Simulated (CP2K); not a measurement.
# Near-edge X-ray absorption of 4-carboxypyridine by TDDFT, part 2 of 2

Where do the core excitations of 4-carboxypyridine lie (O K edge), and which settings decide that?

CP2K 2026.2; core excitations of 4-carboxypyridine by linear-response TDDFT with core-valence separation.

So far. Step 2 (Relaxing the start structure): The optimisation converged. Bond lengths (Å): O1–C2 1.223, C2–O3 1.376, C2–C4 1.493, C4–C5 1.399, C4–C9 1.401, C5–C6 1.396, C6–N7 1.347, N7–C8 1.345, C8–C9 1.397, O–H 0.979, C–H 1.088 to 1.092. Step 4 (GW2X correction, O K edge): Against PBEh(45%) in aug-cc-pVDZ, the leading lines move by +4.75 eV (O1, to 531.71) and +5.21 eV (O3, to 535.25).

### Step 5. Another functional, O K edge

Level of this step: core excitations by linear-response TDDFT with core-valence separation, all-electron GAPW, PBE0 (CP2K).

Changed: functional from PBEh(45%) to PBE0.

The input, run.inp:

```
&GLOBAL
  PROJECT mol
  RUN_TYPE ENERGY
  PRINT_LEVEL LOW
  PREFERRED_DIAG_LIBRARY SCALAPACK
&END GLOBAL
&FORCE_EVAL
  &DFT
    BASIS_SET_FILE_NAME EMSL_BASIS_SETS
    POTENTIAL_FILE_NAME POTENTIAL
    AUTO_BASIS RI_XAS MEDIUM
    CHARGE 0
    &MGRID
      CUTOFF 300
      REL_CUTOFF 50
      NGRIDS 5
    &END MGRID
    &QS
      METHOD GAPW
    &END QS
    &POISSON
      PERIODIC NONE
      PSOLVER WAVELET
    &END POISSON
    &SCF
      SCF_GUESS ATOMIC
      EPS_SCF 1.0E-07
      MAX_SCF 60
    &END SCF
    &XC
      &XC_FUNCTIONAL
        &HYB_GGA_XC_PBEH
        &END HYB_GGA_XC_PBEH
      &END XC_FUNCTIONAL
      &HF
        FRACTION 0.25
        &MEMORY
          MAX_MEMORY 4800
        &END MEMORY
      &END HF
    &END XC
    &XAS_TDP
      &DONOR_STATES
        DEFINE_EXCITED BY_INDEX
        ATOM_LIST 1 3
        STATE_TYPES 1s 1s
        N_SEARCH 9
        LOCALIZE
      &END DONOR_STATES
      TAMM_DANCOFF T
      N_EXCITED 30
      GRID O 150 200
      &KERNEL
        RI_REGION 3
        &XC_FUNCTIONAL
          &HYB_GGA_XC_PBEH
          &END HYB_GGA_XC_PBEH
        &END XC_FUNCTIONAL
        &EXACT_EXCHANGE
          FRACTION 0.25
        &END EXACT_EXCHANGE
      &END KERNEL
    &END XAS_TDP
    &LOCALIZE
    &END LOCALIZE
  &END DFT
  &SUBSYS
    &CELL
      ABC 14 14 14
      PERIODIC NONE
    &END CELL
    &TOPOLOGY
      &CENTER_COORDINATES
      &END CENTER_COORDINATES
    &END TOPOLOGY
    &COORD
      O     2.624926    0.883656   -0.479143
      C     1.892699    0.004555   -0.045803
      O     2.370209   -1.163950    0.500920
      C     0.400542    0.053552   -0.036657
      C    -0.249628    1.173120   -0.567702
      C    -1.644886    1.207382   -0.546990
      N    -2.413524    0.221964   -0.043954
      C    -1.772578   -0.849245    0.457275
      C    -0.382338   -0.984016    0.484986
      H     3.345778   -1.092841    0.449740
      H     0.333954    1.994156   -0.981732
      H    -2.179813    2.068614   -0.953462
      H    -2.407111   -1.643207    0.857958
      H     0.081771   -1.873742    0.904564
    &END COORD
    &KIND O
      BASIS_SET aug-cc-pVDZ
      POTENTIAL ALL
    &END KIND
    &KIND C
      BASIS_SET aug-cc-pVDZ
      POTENTIAL ALL
    &END KIND
    &KIND N
      BASIS_SET aug-cc-pVDZ
      POTENTIAL ALL
    &END KIND
    &KIND H
      BASIS_SET aug-cc-pVDZ
      POTENTIAL ALL
    &END KIND
  &END SUBSYS
&END FORCE_EVAL
```

Command:

```console
OMP_NUM_THREADS=2 cp2k.psmp -i run.inp -o run.out
```

Numbers of over 12 decimals in the logs are rounded to 6 here.

The log of the run:

```text
 [... SCF ...]
 Total energy:                                              -436.431830
 [...]
  # Start of calculations for donor state of type 1s for atom   1 of kind O
    The following localized MO(s) have been associated with the donor state(s)
    based on the overlap with the components of a minimal STO basis:
                                             Spin   MO index     overlap(sum)
                                                1          2          0.99454
[...]
Mulliken population analysis retricted to the associated MO(s) yields:
                                                  Spin  MO index     charge
                                                     1         1      0.995
    Calculations done:
    First singlet XAS excitation energy (eV):                521.037407
  !===========================================================================!
  !     End of TDDFPT driven X-rays absorption spectroscopy calculations      !
  !===========================================================================!
 ENERGY| Total FORCE_EVAL ( QS ) energy [hartree]           -436.431830
```

Wall time 2.5 min (2 threads of Arm Neoverse V1, shared host); peak memory 3.3 GiB; 4.5 min of CPU time.

Against PBEh(45%) in aug-cc-pVDZ, the leading lines move by -8.05 eV (O1, to 518.91) and -9.00 eV (O3, to 521.04); the strength of O1's goes from 0.0354 to 0.0254. The next line of O1 over the strength cut lies 3.18 eV higher, against 4.40.

### Step 6. Another basis, O K edge

Changed: basis from aug-cc-pVDZ to 6-31G*.

The input, run.inp:

```
&GLOBAL
  PROJECT mol
  RUN_TYPE ENERGY
  PRINT_LEVEL LOW
  PREFERRED_DIAG_LIBRARY SCALAPACK
&END GLOBAL
&FORCE_EVAL
  &DFT
    BASIS_SET_FILE_NAME EMSL_BASIS_SETS
    POTENTIAL_FILE_NAME POTENTIAL
    AUTO_BASIS RI_XAS MEDIUM
    CHARGE 0
    &MGRID
      CUTOFF 300
      REL_CUTOFF 50
      NGRIDS 5
    &END MGRID
    &QS
      METHOD GAPW
    &END QS
    &POISSON
      PERIODIC NONE
      PSOLVER WAVELET
    &END POISSON
    &SCF
      SCF_GUESS ATOMIC
      EPS_SCF 1.0E-07
      MAX_SCF 60
    &END SCF
    &XC
      &XC_FUNCTIONAL
        &HYB_GGA_XC_PBEH
          _BETA 0.45
        &END HYB_GGA_XC_PBEH
      &END XC_FUNCTIONAL
      &HF
        FRACTION 0.45
        &MEMORY
          MAX_MEMORY 4800
        &END MEMORY
      &END HF
    &END XC
    &XAS_TDP
      &DONOR_STATES
        DEFINE_EXCITED BY_INDEX
        ATOM_LIST 1 3
        STATE_TYPES 1s 1s
        N_SEARCH 9
        LOCALIZE
      &END DONOR_STATES
      TAMM_DANCOFF T
      N_EXCITED 30
      GRID O 150 200
      &KERNEL
        RI_REGION 3
        &XC_FUNCTIONAL
          &HYB_GGA_XC_PBEH
            _BETA 0.45
          &END HYB_GGA_XC_PBEH
        &END XC_FUNCTIONAL
        &EXACT_EXCHANGE
          FRACTION 0.45
        &END EXACT_EXCHANGE
      &END KERNEL
    &END XAS_TDP
    &LOCALIZE
    &END LOCALIZE
  &END DFT
  &SUBSYS
    &CELL
      ABC 14 14 14
      PERIODIC NONE
    &END CELL
    &TOPOLOGY
      &CENTER_COORDINATES
      &END CENTER_COORDINATES
    &END TOPOLOGY
    &COORD
      O     2.624926    0.883656   -0.479143
      C     1.892699    0.004555   -0.045803
      O     2.370209   -1.163950    0.500920
      C     0.400542    0.053552   -0.036657
      C    -0.249628    1.173120   -0.567702
      C    -1.644886    1.207382   -0.546990
      N    -2.413524    0.221964   -0.043954
      C    -1.772578   -0.849245    0.457275
      C    -0.382338   -0.984016    0.484986
      H     3.345778   -1.092841    0.449740
      H     0.333954    1.994156   -0.981732
      H    -2.179813    2.068614   -0.953462
      H    -2.407111   -1.643207    0.857958
      H     0.081771   -1.873742    0.904564
    &END COORD
    &KIND O
      BASIS_SET 6-31G*
      POTENTIAL ALL
    &END KIND
    &KIND C
      BASIS_SET 6-31G*
      POTENTIAL ALL
    &END KIND
    &KIND N
      BASIS_SET 6-31G*
      POTENTIAL ALL
    &END KIND
    &KIND H
      BASIS_SET 6-31G*
      POTENTIAL ALL
    &END KIND
  &END SUBSYS
&END FORCE_EVAL
```

The log of the run:

```text
 [... SCF ...]
 Total energy:                                              -436.377136
 [...]
  # Start of calculations for donor state of type 1s for atom   1 of kind O
    The following localized MO(s) have been associated with the donor state(s)
    based on the overlap with the components of a minimal STO basis:
                                             Spin   MO index     overlap(sum)
                                                1          2          0.99792
[...]
Mulliken population analysis retricted to the associated MO(s) yields:
                                                  Spin  MO index     charge
                                                     1         1      0.999
    Calculations done:
    First singlet XAS excitation energy (eV):                530.080247
  !===========================================================================!
  !     End of TDDFPT driven X-rays absorption spectroscopy calculations      !
  !===========================================================================!
 ENERGY| Total FORCE_EVAL ( QS ) energy [hartree]           -436.377136
```

The job ended after 62 s (2 threads; peak memory 1.6 GiB; 96 s of CPU time).

Against PBEh(45%) in aug-cc-pVDZ, the leading lines move by +0.04 eV (O1, to 527.00) and +0.04 eV (O3, to 530.08). The next line of O1 over the strength cut lies 5.07 eV higher, against 4.40.

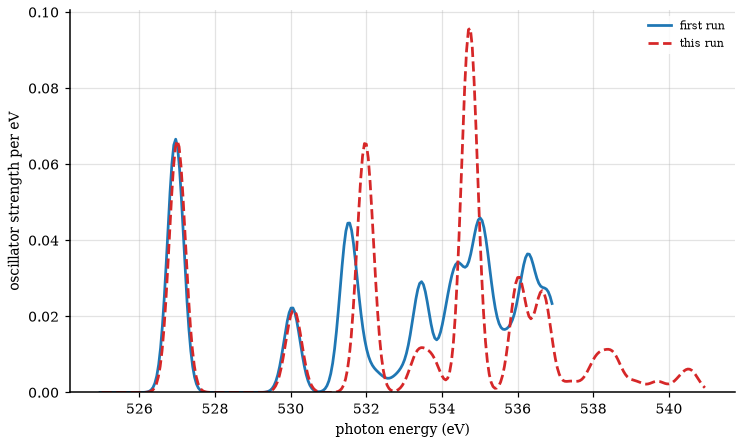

This run beside the first.

### Step 7. Full TDDFT, O K edge

Changed: the Tamm–Dancoff approximation dropped. The orbitals of the earlier run with this functional and basis are copied in, so most of the SCF is skipped.

The input, run.inp:

```
&GLOBAL
  PROJECT mol
  RUN_TYPE ENERGY
  PRINT_LEVEL LOW
  PREFERRED_DIAG_LIBRARY SCALAPACK
&END GLOBAL
&FORCE_EVAL
  &DFT
    BASIS_SET_FILE_NAME EMSL_BASIS_SETS
    POTENTIAL_FILE_NAME POTENTIAL
    AUTO_BASIS RI_XAS MEDIUM
    CHARGE 0
    &MGRID
      CUTOFF 300
      REL_CUTOFF 50
      NGRIDS 5
    &END MGRID
    &QS
      METHOD GAPW
    &END QS
    &POISSON
      PERIODIC NONE
      PSOLVER WAVELET
    &END POISSON
    &SCF
      SCF_GUESS RESTART
      EPS_SCF 1.0E-07
      MAX_SCF 60
    &END SCF
    &XC
      &XC_FUNCTIONAL
        &HYB_GGA_XC_PBEH
          _BETA 0.45
        &END HYB_GGA_XC_PBEH
      &END XC_FUNCTIONAL
      &HF
        FRACTION 0.45
        &MEMORY
          MAX_MEMORY 4800
        &END MEMORY
      &END HF
    &END XC
    &XAS_TDP
      &DONOR_STATES
        DEFINE_EXCITED BY_INDEX
        ATOM_LIST 1 3
        STATE_TYPES 1s 1s
        N_SEARCH 9
        LOCALIZE
      &END DONOR_STATES
      TAMM_DANCOFF F
      N_EXCITED 30
      GRID O 150 200
      &KERNEL
        RI_REGION 3
        &XC_FUNCTIONAL
          &HYB_GGA_XC_PBEH
            _BETA 0.45
          &END HYB_GGA_XC_PBEH
        &END XC_FUNCTIONAL
        &EXACT_EXCHANGE
          FRACTION 0.45
        &END EXACT_EXCHANGE
      &END KERNEL
    &END XAS_TDP
    &LOCALIZE
    &END LOCALIZE
  &END DFT
  &SUBSYS
    &CELL
      ABC 14 14 14
      PERIODIC NONE
    &END CELL
    &TOPOLOGY
      &CENTER_COORDINATES
      &END CENTER_COORDINATES
    &END TOPOLOGY
    &COORD
      O     2.624926    0.883656   -0.479143
      C     1.892699    0.004555   -0.045803
      O     2.370209   -1.163950    0.500920
      C     0.400542    0.053552   -0.036657
      C    -0.249628    1.173120   -0.567702
      C    -1.644886    1.207382   -0.546990
      N    -2.413524    0.221964   -0.043954
      C    -1.772578   -0.849245    0.457275
      C    -0.382338   -0.984016    0.484986
      H     3.345778   -1.092841    0.449740
      H     0.333954    1.994156   -0.981732
      H    -2.179813    2.068614   -0.953462
      H    -2.407111   -1.643207    0.857958
      H     0.081771   -1.873742    0.904564
    &END COORD
    &KIND O
      BASIS_SET aug-cc-pVDZ
      POTENTIAL ALL
    &END KIND
    &KIND C
      BASIS_SET aug-cc-pVDZ
      POTENTIAL ALL
    &END KIND
    &KIND N
      BASIS_SET aug-cc-pVDZ
      POTENTIAL ALL
    &END KIND
    &KIND H
      BASIS_SET aug-cc-pVDZ
      POTENTIAL ALL
    &END KIND
  &END SUBSYS
&END FORCE_EVAL
```

The log of the run:

```text
 [... SCF ...]
 Total energy:                                              -436.448089
 [...]
  # Start of calculations for donor state of type 1s for atom   1 of kind O
    The following localized MO(s) have been associated with the donor state(s)
    based on the overlap with the components of a minimal STO basis:
                                             Spin   MO index     overlap(sum)
                                                1          2          0.99542
[...]
Mulliken population analysis retricted to the associated MO(s) yields:
                                                  Spin  MO index     charge
                                                     1         1      0.996
    Calculations done:
    First singlet XAS excitation energy (eV):                530.035372
  !===========================================================================!
  !     End of TDDFPT driven X-rays absorption spectroscopy calculations      !
  !===========================================================================!
 ENERGY| Total FORCE_EVAL ( QS ) energy [hartree]           -436.448089
```

Run time: 51 s. Hardware: 2 threads; peak memory 3.3 GiB; 93 s of CPU time.

Against PBEh(45%) in aug-cc-pVDZ, the leading lines move by 0.00 eV (O1, to 526.96) and -0.01 eV (O3, to 530.03).

### Step 8. The O K edge level by level

| level | exact exchange (%) | O1 (eV) | O3 (eV) |
| --- | --- | --- | --- |
| PBE0 | 25 | 518.91 | 521.04 |
| PBEh(45%) | 45 | 526.96 | 530.04 |
| PBEh(45%) + GW2X | 45 | 531.71 | 535.25 |

Leading lines.

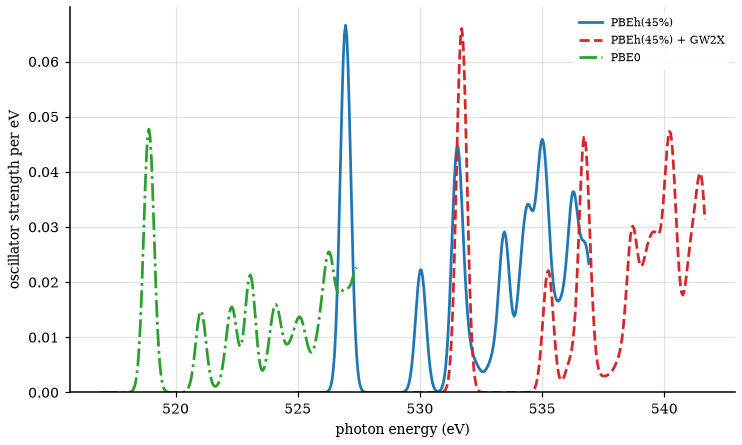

The spectrum at each level.

### Step 9. Summary of results

| Quantity | Value |
| --- | --- |
| O 1s ionisation energy, PBEh(45%) + GW2X | O1 538.15 and O3 540.11 eV |
| O K edge, leading lines, PBEh(45%) + GW2X | O1 531.71 eV and O3 535.25 eV |

What this shows: At the O K edge the leading line of O1 moves from 518.9 eV (PBE0) to 527.0 eV (PBEh(45%)); with GW2X it lies at 531.7 eV (PBEh(45%)). At PBEh(45%) + GW2X the leading lines run from O1 (bonded to C) to O3 (bonded to C and H) over 3.54 eV. Lines are vertical, at one geometry, with no vibrational structure. GW2X ionisation energies and lines can be off by 1 to 2 eV either way, and a good line position may hide errors that cancel. These values hold no scalar relativity, about 0.4 eV for O 1s. Rydberg lines, and the discretised continuum above threshold, depend on the basis and the box.

[Banner, clock and machine lines of the logs are left out without a mark of their own.]

[Logs are printed without paths, hosts, clocks, repeated set-up lines and the standing remarks that a program may print on its own settings, such as how far it seeks lower states.]

[Hosts, paths, dates, database ids (printed as entryN), source tags and the programs' standing remarks are cut or masked in the printed files.]
